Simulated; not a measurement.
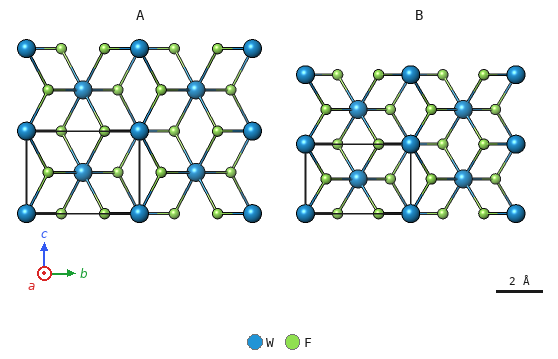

Two geometries of crystalline WF2 (built on the rutile type) (coarse preliminary run), drawn at one scale. One is the start of a relaxation, the other its converged end. A ball-and-stick model of the cell of the calculation, repeated 1 × 2 × 2 with one cell outlined, seen along the a axis.

The calculation used an electronic-structure code, DFT PBE+U, scalar-relativistic, plane waves, PAW. Settings: plane-wave cutoff 420 eV; k-point mesh 4 × 4 × 6; occupations gaussian; smearing width 0.1 eV; U W 6.2 eV; collinear spin; cell and atoms relaxed; force threshold 0.05 eV/Å; at most 80 steps.

Which of the two is the end point?

Answer. Structure A is the relaxed one. The largest moves relative to the cell, 0.023 Å, are those of F atoms. W stays in place. Cell: a = b 4.653 → 4.995 Å (+7.4 %), c 3.071 → 3.648 Å (+18.8 %). Volume +36.9 %. Among the contacts that change: W–W 3.071 → 3.648 Å, F–W 2.001 → 2.272 Å, F–W 2.007 → 2.178 Å. Among the angles between lasting bonds that change: F–W–F 100.2° → 106.8°, W–F–W 100.2° → 106.8°, F–W–F 79.8° → 73.2°. The space group stays P4_2/mnm (No. 136). After 6 accepted moves (8 points after the start) the energy has fallen by 732 meV per atom. The largest force component goes from 1.2 to 0.016 eV/Å. The pressure goes from 69.65 to 0.07 GPa. The SCF was repeated twice at an unchanged geometry on a basis and grid sized afresh for the cell, which shifted the energy by 72.5 meV per atom at most. The run may lie on a higher electronic state than the lowest, so the end point isn't shown to be the ground-state structure. The run took 91 s on 1 thread of Intel(R) Xeon(R) Platinum 8375C CPU @ 2.90GHz (Ice Lake), on a shared host, peak memory 0.55 GiB.
